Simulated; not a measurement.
# Transmission past a defect: (4,4) C nanotube, O in place of one C, part 3 of 4

Aim: how much does this defect scatter, and at which energies?

DFT PBE, plane waves, PAW; relaxation of a wire's period (the session's first sound run).

So far. Step 2 (The relaxed wire): The cell's length comes to 2.465 Å with spin left out. Step 3 (The wire at its relaxed period): At the computed energy nearest the Fermi level there are 2 channels a spin, and the thermal average gives 1.94 G₀. The count is the same at every computed energy within 0.15 eV, so the program's average must see a gap or band edge narrower than the energy step.

**4. Relaxing the junction**

This step: DFT PBE, plane waves, PAW; relaxation of a junction in a wire, ends held.

System of this step: (4,4) C nanotube, O in place of one C. The cell holds 144 atoms: 143 C and 1 O. Its edges and angles: a = 12.224 Å, b = 12.224 Å, c = 22.183 Å, α = 90.0°, β = 90.0°, γ = 90.0°. Regions: held atoms, 96 atoms (96 C); free atoms, 48 atoms (47 C and 1 O). Vacuum lies along a and b. The structure's axis is c.

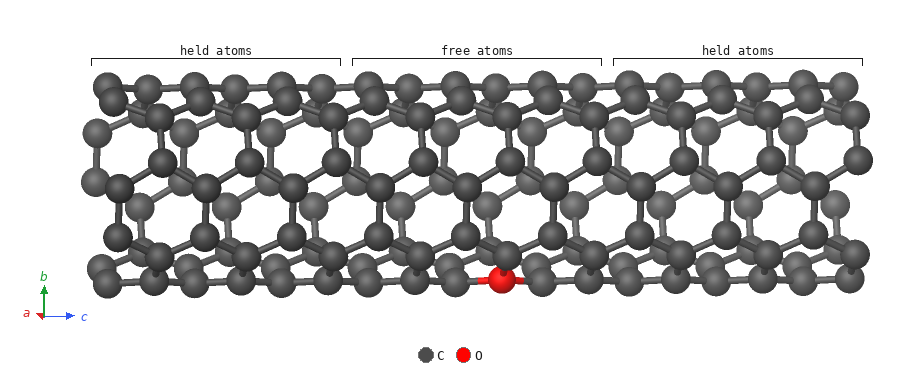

The cell of this step (carbon dark grey, oxygen red).

48 atoms at the defect are free to relax, while 96 stay where the perfect wire has them, so that the ends still repeat as a lead.

The input, input.yaml:

```yaml
crystal:
  lattice:
    - [12.224, 0.0, 0.0]
    - [0.0, 12.224, 0.0]
    - [0.0, 0.0, 22.1834430509]
  atoms:
    - { symbol: C, position: [0.695731059, 0.61386169, 0.0] }
    - { symbol: C, position: [0.726466183, 0.500745303, 0.0] }
    - { symbol: C, position: [0.281065117, 0.557892715, 0.055555556] }
    - { symbol: C, position: [0.339349135, 0.65959486, 0.055555556] }
    - { symbol: C, position: [0.34040514, 0.339349135, 0.055555556] }
    - { symbol: C, position: [0.442107285, 0.281065117, 0.055555556] }
    - { symbol: C, position: [0.557892715, 0.718934883, 0.055555556] }
    - { symbol: C, position: [0.65959486, 0.660650865, 0.055555556] }
    - { symbol: C, position: [0.660650865, 0.34040514, 0.055555556] }
    - { symbol: C, position: [0.718934883, 0.442107285, 0.055555556] }
    - { symbol: C, position: [0.273533817, 0.499254697, 0.0] }
    - { symbol: C, position: [0.304268941, 0.38613831, 0.0] }
    - { symbol: C, position: [0.38613831, 0.695731059, 0.0] }
    - { symbol: C, position: [0.499254697, 0.726466183, 0.0] }
    - { symbol: C, position: [0.500745303, 0.273533817, 0.0] }
    - { symbol: C, position: [0.61386169, 0.304268941, 0.0] }
    - { symbol: C, position: [0.695731059, 0.61386169, 0.111111111] }
    - { symbol: C, position: [0.726466183, 0.500745303, 0.111111111] }
    - { symbol: C, position: [0.281065117, 0.557892715, 0.166666667] }
    - { symbol: C, position: [0.339349135, 0.65959486, 0.166666667] }
    - { symbol: C, position: [0.34040514, 0.339349135, 0.166666667] }
    - { symbol: C, position: [0.442107285, 0.281065117, 0.166666667] }
    - { symbol: C, position: [0.557892715, 0.718934883, 0.166666667] }
    - { symbol: C, position: [0.65959486, 0.660650865, 0.166666667] }
    - { symbol: C, position: [0.660650865, 0.34040514, 0.166666667] }
    - { symbol: C, position: [0.718934883, 0.442107285, 0.166666667] }
    - { symbol: C, position: [0.273533817, 0.499254697, 0.111111111] }
    - { symbol: C, position: [0.304268941, 0.38613831, 0.111111111] }
    - { symbol: C, position: [0.38613831, 0.695731059, 0.111111111] }
    - { symbol: C, position: [0.499254697, 0.726466183, 0.111111111] }
[... 108 atom lines left out ...]
    - { symbol: C, position: [0.273533817, 0.499254697, 0.888888889] }
    - { symbol: C, position: [0.304268941, 0.38613831, 0.888888889] }
    - { symbol: C, position: [0.38613831, 0.695731059, 0.888888889] }
    - { symbol: C, position: [0.499254697, 0.726466183, 0.888888889] }
    - { symbol: C, position: [0.500745303, 0.273533817, 0.888888889] }
    - { symbol: C, position: [0.61386169, 0.304268941, 0.888888889] }
magnetization:
  spin_polarized: true
kpoints:
  mp_grid: { grid: [1, 1, 2] }
scf:
  occupations: { method: fermi_dirac, width: 0.1 }
hamiltonian:
  xc: pbe
relax:
  constraints:
    - { sites: [0, 1, 2, 3, 4, 5, 6, 7, 8, 9, 10, 11, 12, 13, 14, 15, 16, 17, 18, 19, 20, 21, 22, 23, 24, 25, 26, 27, 28, 29, 30, 31, 32, 33, 34, 35, 36, 37, 38, 39, 40, 41, 42, 43, 44, 45, 46, 47, 96, 97, 98, 99, 100, 101, 102, 103, 104, 105, 106, 107, 108, 109, 110, 111, 112, 113, 114, 115, 116, 117, 118, 119, 120, 121, 122, 123, 124, 125, 126, 127, 128, 129, 130, 131, 132, 133, 134, 135, 136, 137, 138, 139, 140, 141, 142, 143] }
  f_tol: 0.04
  max_steps: 35
```

Started as:

```sh
dft run input.yaml --threads 16 --pin off --max-ram 61440MiB --backend cuda --events-out ev --progress --plain --runs-dir out --max-vram 78GiB
```

Numbers of over 12 decimals in the logs are rounded to 6 here.

Log:

```text
Warning: crystal.symmetry: narrowed to the stabiliser of the relax constraints — unitary ops 2 → 1; lowered at sites 48, 49, 58, 59, 60, 61, 62, 63, 96, 97, 106, 107, 108, 109, 110, 111 (the operations that carried what is held of a site onto what its image site leaves free; the constrained walk keeps no symmetry that its constraints do not admit)
[...]
GPU FFT provider: cuFFT
GPU libraries: cuBLAS 13.8.1, cuFFT 12.4.0, cuSOLVER 12.3.2
[...]
Crystal: 144 atoms, lattice volume = 3314.787 Å³
Basis set: ecut = 420 eV, 64827 PW (Γ), exchange–correlation on 180×180×300 points (8 copies of the dense FFT grid, shifted against one another)
Bands: 434, of which v1, the nominal top of the filled ones, is band 289 counted from 1 (288 counted from 0)
Symmetry: 1 space group operations
k-points: 2
[...]
Starting moments: Σ|m| = 0.3 μB on 1 of 144 sites
[...]
GPU buffer pool allocated for 1215000 grid points (all kernels)
[...]
SCF iter   1: F=—  HF=-36485.800828 eV  |F-HF|=—  |Δ(HF+E_count)|=         —  Δρ=3.95e-2 (↑3.95e-2 ↓3.94e-2)  dr2=2.08e2  dr2_m=5.38e-2  M=0.032 μB ∫|m|=0.098 μB  β_m=0.30  ethr=3.10e-3  ⟨swp⟩=6.0  Hψ=8168  notcnv=0  defer=360
[...]
spin=Collinear: LDOS preconditioning applied to the charge; magnetization (m = ρ↑ − ρ↓) channel mixes plain (no charge-response kernel on spin).
SCF iter   2: F=—  HF=-36432.738441 eV  |F-HF|=—  |Δ(HF+E_count)|=    5.31e1  Δρ=2.42e-2 (↑2.42e-2 ↓2.41e-2)  dr2=7.08e1  dr2_m=3.16e-2  M=0.038 μB ∫|m|=0.093 μB  β_m=0.30  ethr=3.10e-3  ⟨swp⟩=3.0  Hψ=3444  notcnv=0  defer=404
[...]
SCF iter   7: F=—  HF=-36408.366295 eV  |F-HF|=—  |Δ(HF+E_count)|=   5.09e-3  Δρ=3.16e-4 (↑3.16e-4 ↓2.50e-4)  dr2=1.17e-3  dr2_m=2.01e-3  M=0.009 μB ∫|m|=0.033 μB  β_m=0.30  ethr=8.07e-7  ⟨swp⟩=3.5  Hψ=3161  notcnv=0  defer=405
[...]
spin-set hold released at iteration 7 (site moments contracting): the magnetisation degrees of freedom join the quasi-Newton model from the next iteration; the mixer history was flushed
SCF iter   8: F=—  HF=-36408.366907 eV  |F-HF|=—  |Δ(HF+E_count)|=   6.12e-4  Δρ=2.42e-4 (↑2.42e-4 ↓1.88e-4)  dr2=6.91e-4  dr2_m=1.16e-3  M=0.007 μB ∫|m|=0.029 μB  β_m=0.65  ethr=2.02e-7  ⟨swp⟩=2.5  Hψ=2710  notcnv=0  defer=403
[...]
SCF iter  12: F=-36408.367977 eV  HF=-36408.367977 eV  |F-HF|=1.10e-7  |Δ(HF+E_count)|=   1.57e-6  Δρ=2.60e-6 (↑2.00e-6 ↓2.60e-6)  dr2=1.10e-7  dr2_m=1.39e-7  M=0.001 μB ∫|m|=0.006 μB  ethr=1.78e-10  ⟨swp⟩=2.0  Hψ=2909  notcnv=0
WARN: the starting moments were not kept: the SCF closed with an absolute magnetisation of 5.7e-3 μB, where they sum to 0.3 μB in size (1 site). That is at most 0.1 of that sum. Measured as dr2_m measures the in/out step, that magnetisation stands 6.3e-7 eV from none, at or under the dr2_threshold of 4.0e-5 eV: it is no larger than a step whose dr2_m would equal this threshold. The system may hold no moment; this SCF [...]
SCF 1 converged in 12 iterations: F = -36408.367977 eV  dr2 = 1.10e-7
[...]
relax step   1: F+E_penalty+E_count = -36408.36797704 eV  Δ(F+E_penalty+E_count) = +0.000e0 eV  max|allowed force component| = 2.757e0 eV/Å  Δτ_max = 0.0000 Å  (12 SCF iters, dr2 threshold 4.00e-5 eV, accepted)
[...]
GPU FFT provider: cuFFT
GPU libraries: cuBLAS 13.8.1, cuFFT 12.4.0, cuSOLVER 12.3.2
[...]
Starting moments: Σ|m| = 0.3 μB on 1 of 144 sites; this step starts from the density that it was given
[...]
GPU buffer pool allocated for 1215000 grid points (all kernels)
[...]
SCF iter   1: F=—  HF=-36408.885024 eV  |F-HF|=—  |Δ(HF+E_count)|=         —  Δρ=2.10e-3 (↑2.03e-3 ↓2.10e-3)  dr2=3.01e-1  dr2_m=2.68e-3  M=0.003 μB ∫|m|=0.018 μB  β_m=0.30  ethr=5.16e-5  ⟨swp⟩=5.5  Hψ=8256  notcnv=0  defer=413
[...]
spin=Collinear: Resta preconditioning applied to the charge; magnetization (m = ρ↑ − ρ↓) channel mixes plain (no charge-response kernel on spin).
SCF iter   2: F=—  HF=-36408.837122 eV  |F-HF|=—  |Δ(HF+E_count)|=   4.79e-2  Δρ=1.42e-3 (↑1.39e-3 ↓1.42e-3)  dr2=1.32e-1  dr2_m=1.46e-3  M=0.003 μB ∫|m|=0.016 μB  β_m=0.40  ethr=5.16e-5  ⟨swp⟩=3.0  Hψ=2005  notcnv=0  defer=411
[...]
SCF iter   8: F=-36408.818265 eV  HF=-36408.818265 eV  |F-HF|=2.85e-7  |Δ(HF+E_count)|=   8.76e-7  Δρ=7.01e-6 (↑5.72e-6 ↓7.01e-6)  dr2=2.48e-6  dr2_m=4.58e-7  M=0.001 μB ∫|m|=0.003 μB  ethr=3.52e-9  ⟨swp⟩=1.0  Hψ=4241  notcnv=0
the starting moments were not kept: the SCF closed with an absolute magnetisation of 3.2e-3 μB, where they sum to 0.3 μB in size (1 site). That is at most 0.1 of that sum. Measured as dr2_m measures the in/out step, that magnetisation stands 3.0e-7 eV from none, at or under the dr2_threshold of 1.0e-4 eV: it is no larger than a step whose dr2_m would equal this threshold.
SCF 2 converged in 8 iterations: F = -36408.818265 eV  dr2 = 2.48e-6
[...]
relax step   2: F+E_penalty+E_count = -36408.81826526 eV  Δ(F+E_penalty+E_count) = -4.503e-1 eV  max|allowed force component| = 1.908e0 eV/Å  Δτ_max = 0.1025 Å  (8 SCF iters, dr2 threshold 1.00e-4 eV, accepted)
[...]
GPU FFT provider: cuFFT
GPU libraries: cuBLAS 13.8.1, cuFFT 12.4.0, cuSOLVER 12.3.2
[...]
GPU buffer pool allocated for 1215000 grid points (all kernels)
[...]
SCF iter   1: F=—  HF=-36409.136193 eV  |F-HF|=—  |Δ(HF+E_count)|=         —  Δρ=3.09e-3 (↑3.04e-3 ↓3.09e-3)  dr2=4.86e-1  dr2_m=9.69e-3  M=0.002 μB ∫|m|=0.022 μB  β_m=0.30  ethr=8.67e-4  ⟨swp⟩=5.0  Hψ=4793  notcnv=0  defer=408
[...]
SCF iter   8: F=-36409.030965 eV  HF=-36409.030966 eV  |F-HF|=9.03e-7  |Δ(HF+E_count)|=   3.79e-6  Δρ=7.99e-6 (↑6.39e-6 ↓7.99e-6)  dr2=4.19e-6  dr2_m=4.70e-7  M=0.000 μB ∫|m|=0.001 μB  ethr=2.65e-9  ⟨swp⟩=1.0  Hψ=4242  notcnv=0
[...]
SCF 3 converged in 8 iterations: F = -36409.030965 eV  dr2 = 4.19e-6
[...]
relax step   3: F+E_penalty+E_count = -36409.03096541 eV  Δ(F+E_penalty+E_count) = -2.127e-1 eV  max|allowed force component| = 4.100e-1 eV/Å  Δτ_max = 0.1947 Å  (8 SCF iters, dr2 threshold 1.00e-4 eV, accepted)
[...]
relax step   4: F+E_penalty+E_count = -36409.04912639 eV  Δ(F+E_penalty+E_count) = -1.816e-2 eV  max|allowed force component| = 1.260e-1 eV/Å  Δτ_max = 0.0471 Å  (8 SCF iters, dr2 threshold 1.05e-5 eV, accepted)
[...]
SCF converged after 9 iterations
Magnetization: 0.0000 μB (289.0000 up, 289.0000 down)
Absolute magnetization: 0.0001 μB (∫|ρ↑−ρ↓|, with the PAW one-centre terms)
[...]
Per-site moments (μB) at R_I (Å): [(-1.1864852085630716e-7, 0.589326), (1.2653795922802336e-7, 0.589328), (-1.1478259759613106e-7, 0.589328), (1.1408995373121259e-7, 0.589326), (1.1809859841202152e-7, 0.589326), (-1.214576675050824e-7, 0.589328), (-1.2279941399937868e-7, 0.589328), (1.2419120303633237e-7, 0.589326), (1.1776337204603152e-7, 0.589326), (-1.2502144527945982e-7, 0.589328), (1.2555627238774087e-7, 0.58932 [...]
Free energy (F): -36409.050309 eV
[...]
Internal energy: -36408.880804 eV  (E = F + TS)
E sigma→0 (E₀):  -36408.965557 eV
Entropy (-TS):   -0.169505 eV (-1.177 meV/atom)
Fermi energy:    0.226075 eV
[...]
--- Forces (eV/Å), atoms counted from 1 ---
  atom   1  C      0.00143760    -0.02898663     0.00021601
  atom   2  C      0.01287511     0.02214964    -0.00038140
  atom   3  C      0.03875925     0.03885628    -0.01021497
  atom   4  C     -0.03694271    -0.02866439    -0.04437269
  atom   5  C      0.04220610    -0.04305941    -0.01986306
  atom   6  C     -0.04907863     0.03297565    -0.01375686
  atom   7  C      0.03295504    -0.03145945    -0.02483017
  atom   8  C     -0.03822398     0.03432652    -0.01858461
  atom   9  C      0.03934723     0.03531888    -0.01606027
  atom  10  C     -0.03188586    -0.04327447    -0.01441385
  atom  11  C     -0.00768419    -0.02471416    -0.00039929
  atom  12  C      0.00016989     0.02401160     0.00065274
  atom  13  C      0.00907514    -0.01402778     0.00058843
  atom  14  C     -0.01048489     0.02660923     0.00053305
  atom  15  C      0.03041954    -0.01049673     0.00092209
  atom  16  C     -0.03140026    -0.00032555     0.00042102
  atom  17  C      0.00540459    -0.05747006     0.02746860
  atom  18  C     -0.00036603     0.05739685    -0.00017206
  atom  19  C      0.00173110    -0.03220219     0.09078034
  atom  20  C     -0.01251288     0.03427665    -0.04282917
  atom  21  C      0.01774339    -0.02857380     0.01654529
  atom  22  C     -0.03424696     0.03745942     0.02705724
  atom  23  C      0.01131037    -0.02045089     0.00019172
  atom  24  C     -0.00363245     0.02271945     0.00182947
  atom  25  C      0.03487566     0.00131458     0.00554159
  atom  26  C     -0.02194046    -0.02285042     0.02419355
  atom  27  C      0.00693849    -0.06420544    -0.01014935
  atom  28  C     -0.00657191     0.07268136     0.01229891
  atom  29  C      0.03633540    -0.00857315     0.05562900
  atom  30  C     -0.04128813     0.00007434     0.01986389
  atom  31  C      0.07148934    -0.00066408     0.00581426
  atom  32  C     -0.06804514    -0.00827349     0.01033444
  atom  33  C      0.00093203    -0.06406986    -0.00595189
  atom  34  C      0.02238620     0.06211094    -0.04693986
  atom  35  C      0.11383474    -0.06987332     0.23588678
  atom  36  C      0.04103087     0.06701186    -0.00645107
  atom  37  C      0.10660790    -0.14085269    -0.04495625
  atom  38  C     -0.18975266     0.01440771     0.01262631
  atom  39  C      0.09037175     0.02920935    -0.08323459
  atom  40  C     -0.06263326     0.08658306    -0.04619852
[...]
atom 133  C      0.04303213    -0.04310397     0.02034813
  atom 134  C     -0.05014226     0.03380963     0.01347879
  atom 135  C      0.03265898    -0.03147714     0.02400725
  atom 136  C     -0.03784250     0.03376162     0.01865550
  atom 137  C      0.03963298     0.03601025     0.01513828
  atom 138  C     -0.03170068    -0.04326618     0.01464819
  atom 139  C      0.00686123    -0.06354446     0.00930104
  atom 140  C     -0.00490544     0.07172986    -0.01226563
  atom 141  C      0.03532155    -0.00781498    -0.05557225
  atom 142  C     -0.04045652     0.00056243    -0.01952048
  atom 143  C      0.06946326    -0.00153432    -0.00678435
  atom 144  C     -0.06656310    -0.00850225    -0.01146651
  max |Σ_I F_I| component: 3.17e-5 eV/Å
--- Relaxed structure (5 steps of the walk, 5 accepted, 0 SCFs on fresh bases) ---
  F+E_penalty+E_count = -36409.05030934 eV   max|allowed force component| = 2.565e-2 eV/Å
  atoms:
    - { symbol: C, position: [0.695731, 0.61386169, 0.0] }
    - { symbol: C, position: [0.726466183, 0.500745303, 0.0] }
    - { symbol: C, position: [0.281065117, 0.557892715, 0.055556] }
    - { symbol: C, position: [0.339349135, 0.65959486, 0.055556] }
    - { symbol: C, position: [0.34040514, 0.339349135, 0.055556] }
    - { symbol: C, position: [0.442107285, 0.281065117, 0.055556] }
    - { symbol: C, position: [0.557892715, 0.718934883, 0.055556] }
    - { symbol: C, position: [0.65959486, 0.660650865, 0.055556] }
    - { symbol: C, position: [0.660650865, 0.34040514, 0.055556] }
    - { symbol: C, position: [0.718934883, 0.442107285, 0.055556] }
    - { symbol: C, position: [0.273533817, 0.499254697, 0.0] }
    - { symbol: C, position: [0.304268941, 0.38613831, 0.0] }
    - { symbol: C, position: [0.38613831, 0.695731, 0.0] }
    - { symbol: C, position: [0.499254697, 0.726466183, 0.0] }
    - { symbol: C, position: [0.500745303, 0.273533817, 0.0] }
    - { symbol: C, position: [0.61386169, 0.304268941, 0.0] }
    - { symbol: C, position: [0.695731, 0.61386169, 0.111111] }
    - { symbol: C, position: [0.726466183, 0.500745303, 0.111111] }
    - { symbol: C, position: [0.281065117, 0.557892715, 0.166666667] }
    - { symbol: C, position: [0.339349135, 0.65959486, 0.166666667] }
    - { symbol: C, position: [0.34040514, 0.339349135, 0.166666667] }
    - { symbol: C, position: [0.442107285, 0.281065117, 0.166666667] }
    - { symbol: C, position: [0.557892715, 0.718934883, 0.166666667] }
    - { symbol: C, position: [0.65959486, 0.660650865, 0.166666667] }
    - { symbol: C, position: [0.660650865, 0.34040514, 0.166666667] }
    - { symbol: C, position: [0.718934883, 0.442107285, 0.166666667] }
    - { symbol: C, position: [0.273533817, 0.499254697, 0.111111] }
    - { symbol: C, position: [0.304268941, 0.38613831, 0.111111] }
    - { symbol: C, position: [0.38613831, 0.695731, 0.111111] }
    - { symbol: C, position: [0.499254697, 0.726466183, 0.111111] }
    - { symbol: C, position: [0.500745303, 0.273533817, 0.111111] }
    - { symbol: C, position: [0.61386169, 0.304268941, 0.111111] }
    - { symbol: C, position: [0.695731, 0.61386169, 0.222222] }
    - { symbol: C, position: [0.726466183, 0.500745303, 0.222222] }
    - { symbol: C, position: [0.281065117, 0.557892715, 0.277777778] }
    - { symbol: C, position: [0.339349135, 0.65959486, 0.277777778] }
    - { symbol: C, position: [0.34040514, 0.339349135, 0.277777778] }
    - { symbol: C, position: [0.442107285, 0.281065117, 0.277777778] }
    - { symbol: C, position: [0.557892715, 0.718934883, 0.277777778] }
    - { symbol: C, position: [0.65959486, 0.660650865, 0.277777778] }
[...]
- { symbol: O, position: [0.435608, 0.259901, 0.500171] }
[...]
- { symbol: C, position: [0.34040514, 0.339349135, 0.944444444] }
    - { symbol: C, position: [0.442107285, 0.281065117, 0.944444444] }
    - { symbol: C, position: [0.557892715, 0.718934883, 0.944444444] }
    - { symbol: C, position: [0.65959486, 0.660650865, 0.944444444] }
    - { symbol: C, position: [0.660650865, 0.34040514, 0.944444444] }
    - { symbol: C, position: [0.718934883, 0.442107285, 0.944444444] }
    - { symbol: C, position: [0.273533817, 0.499254697, 0.888889] }
    - { symbol: C, position: [0.304268941, 0.38613831, 0.888889] }
    - { symbol: C, position: [0.38613831, 0.695731, 0.888889] }
    - { symbol: C, position: [0.499254697, 0.726466183, 0.888889] }
    - { symbol: C, position: [0.500745303, 0.273533817, 0.888889] }
    - { symbol: C, position: [0.61386169, 0.304268941, 0.888889] }
```

Run time: 9.8 s. Hardware: 1 × NVIDIA GB200 with 16 threads of Arm Neoverse V2, shared host; peak memory 1.9 GiB.

The steps of the relaxation:

```
step  energy less that of the first step (eV)  largest force component (eV/Å)
   1                                   0.0000                          2.7569
   2                                  -0.4503                          1.9081
   3                                  -0.6630                          0.4100
   4                                  -0.6811                          0.1260
   5                                  -0.6823                          0.0256
```

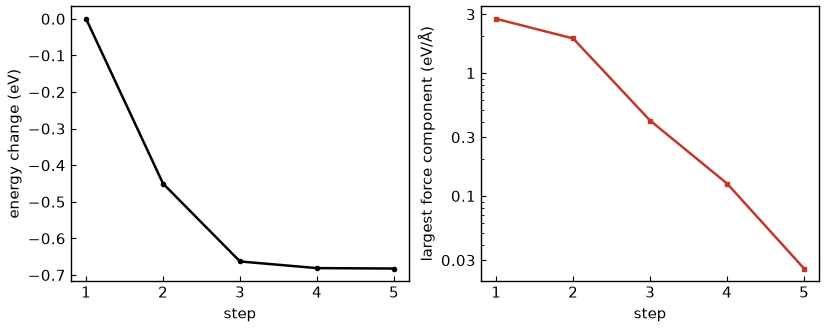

Energy and largest force along the relaxation.

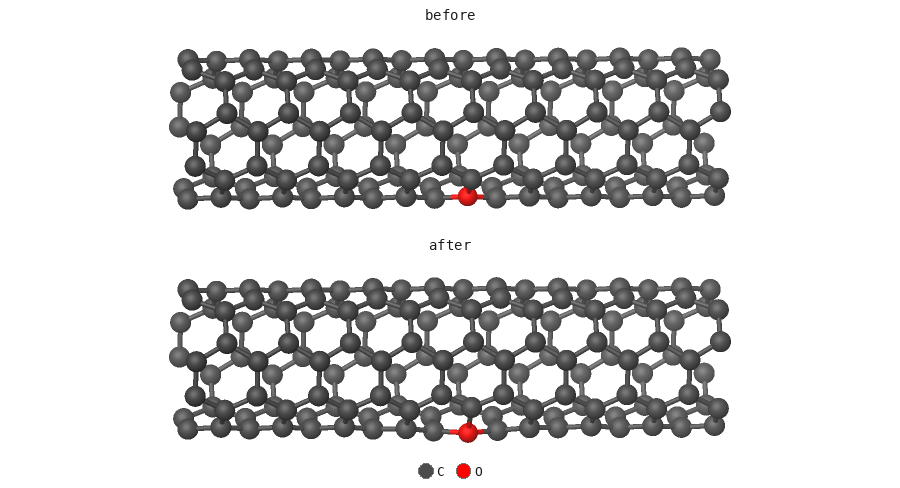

Before and after, at one scale.

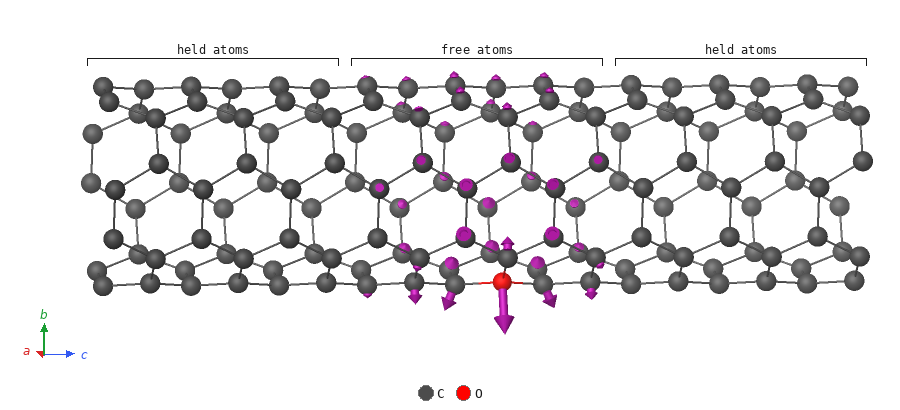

Displacements in the relaxation, exaggerated; the longest in the cell stands for 0.27 Å.

The atoms that moved most (Å):

```
atom      dx      dy      dz  length
 O70  -0.079  -0.259   0.004   0.271
 C79   0.012  -0.107  -0.042   0.116
 C95   0.011  -0.095   0.047   0.107
 C76   0.092   0.023   0.000   0.095
 C92   0.083   0.023   0.003   0.086
 C54  -0.023  -0.081   0.002   0.084
 C80  -0.071   0.042   0.007   0.083
 C96  -0.069   0.043  -0.005   0.081
```

This step gave:

```
energy at zero smearing : -36408.9656 eV
```

The largest force component on a free atom ends at 0.026 eV/Å, under the limit of 0.04. O ends nearest to C at 1.51 Å, C at 1.51 Å and C at 1.55 Å.

(Part 3 of 4 ends here.)

[Logs are printed without paths, hosts, clocks, repeated set-up lines and the standing remarks that a program may print on its own settings, such as how far it seeks lower states.]

[Hosts, paths, dates, database ids (printed as entryN), source tags and the programs' standing remarks are cut or masked in the printed files.]
